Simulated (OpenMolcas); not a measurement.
**BCl2F (dichlorofluoroborane): HF/ANO-R3 (DKH1, RICD fitting)**

Aim: the energy change on altering one bond length of BCl2F (dichlorofluoroborane) at HF/ANO-R3 (DKH1, RICD fitting), from 2 runs. 

Program for the calculation: OpenMolcas 26.06.

**1. The system as given**

BCl2F has 4 atoms, charge 0, and is taken as a singlet. As SMILES, `FB(Cl)Cl`. Geometry: relaxed at PBE0-D4/def2-TZVP.

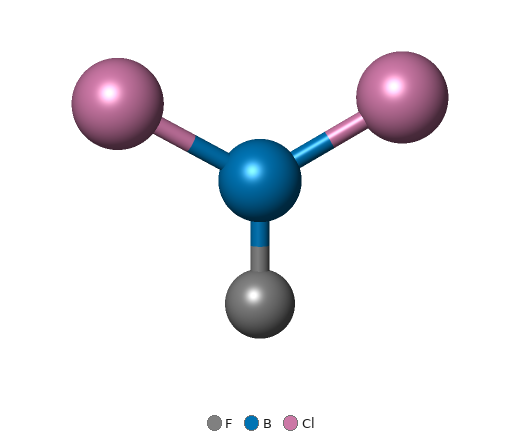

The structure, seen from a chosen angle (fluorine grey, boron blue, chlorine pink).

**2. The energy at HF/ANO-R3 (DKH1, RICD fitting)**

job.input reads:

```
>>> EXPORT MOLCAS_PRINT=2

&GATEWAY
  Coord
  4
  angstrom
  F        0.114370      -1.165320      -0.781190
  B        0.007910      -0.080610      -0.054040
  Cl      -1.549540       0.373780       0.571420
  Cl       1.427260       0.872140       0.263810
  Basis=ANO-R3
  Group=NoSym
  RICD

&SEWARD
  Relativistic=R01O00
  Expert

&SCF
  PrOrbitals=1 1
```

Launch:

```sh
export MOLCAS_MEM=1860
pymolcas job.input > job.log
```

Log:

```text
--- Start Module: gateway ---
[...]
--- Stop Module: gateway /rc=_RC_ALL_IS_WELL_ ---
[...]
--- Start Module: seward ---
[...]
 ###    WARNING:  EXPERT option is ON!                                       ###
 ###############################################################################
               SEWARD will generate:
[...]
      Basis functions          208
--- Stop Module: seward /rc=_RC_ALL_IS_WELL_ ---
[...]
--- Start Module: scf ---
[...]
       Convergence after  11 Iterations
[...]
::    Total SCF energy                              -1046.8069441319
[...]
      Total spin, S                                     0.0000000000
[...]
      Total electronic charge=   48.000000
      Total            charge=   -0.000000
[...]
      Dipole Moment (debye):
      Origin of the operator (angstrom)=   -0.0202    0.2055    0.1378
                   X= -2.8259E-02               Y=  2.8789E-01               Z=  1.9298E-01           Total=  3.4774E-01
      Quadrupole Moment (debye*angstrom):
[...]
--- Stop Module: scf /rc=_RC_ALL_IS_WELL_ ---
[...]
```

Wall time 53 s (1 thread of Arm Neoverse V2, shared host); peak memory 0.42 GiB.

**3. The distorted shape**

job.input reads:

```
&GATEWAY
  COORD
  4
  angstrom
  F        0.893135      -1.392527      -1.093936
  B        0.786675      -0.307817      -0.366786
  Cl      -1.549540       0.373780       0.571420
  Cl       2.206025       0.644933      -0.048936
  BASIS = ANO-R3
  GROUP = NoSym
  RICD

&SEWARD
  RELATIVISTIC = R01O00
  EXPERT

&SCF
  PRORBITALS = 1 1
```

Launch:

```sh
export MOLCAS_MEM=1860
pymolcas job.input > job.log
```

Log:

```text
--- Start Module: gateway ---
[...]
--- Stop Module: gateway /rc=_RC_ALL_IS_WELL_ ---
[...]
--- Start Module: seward ---
[...]
 ###    WARNING:  EXPERT option is ON!                                       ###
 ###############################################################################
               SEWARD will generate:
[...]
      Basis functions          208
--- Stop Module: seward /rc=_RC_ALL_IS_WELL_ ---
[...]
--- Start Module: scf ---
[...]
       Convergence after  12 Iterations
[...]
::    Total SCF energy                              -1046.6901857494
[...]
      Total spin, S                                     0.0000000000
[...]
      Total electronic charge=   48.000000
      Total            charge=   -0.000000
[...]
      Dipole Moment (debye):
      Origin of the operator (angstrom)=    0.4861    0.0578   -0.0655
                   X=  3.9394E+00               Y= -4.3110E-01               Z= -1.1155E+00           Total=  4.1169E+00
      Quadrupole Moment (debye*angstrom):
[...]
--- Stop Module: scf /rc=_RC_ALL_IS_WELL_ ---
[...]
```

Run time: 54 s. Hardware: 1 thread of Arm Neoverse V2, shared host; peak memory 0.42 GiB.

**4. Outcome**

Level: HF/ANO-R3 (DKH1, RICD fitting).

| quantity | value |
| --- | --- |
| first shape: total energy | -1046.80694 Eh |
| first shape: dipole moment | 0.35 D |
| first shape: HOMO energy | -12.84 eV |
| first shape: LUMO energy | 2.83 eV |
| first shape: HOMO–LUMO gap | 15.67 eV |
| distorted shape: total energy | -1046.69019 Eh |
| distorted shape: dipole moment | 4.12 D |
| distorted shape: HOMO energy | -11.64 eV |
| distorted shape: LUMO energy | -0.01 eV |
| distorted shape: HOMO–LUMO gap | 11.62 eV |
| energy change with the B2–Cl3 bond stretched from 1.739 to 2.608 Å | 3.177 eV |

What this shows: With the B2–Cl3 bond stretched from 1.739 to 2.608 Å the energy rises by 3.18 eV (307 kJ/mol). The first shape isn't relaxed at this level, so the change isn't measured from a minimum. Mulliken charges (distorted shape) run from -0.39 on Cl3 to +0.57 on B2.
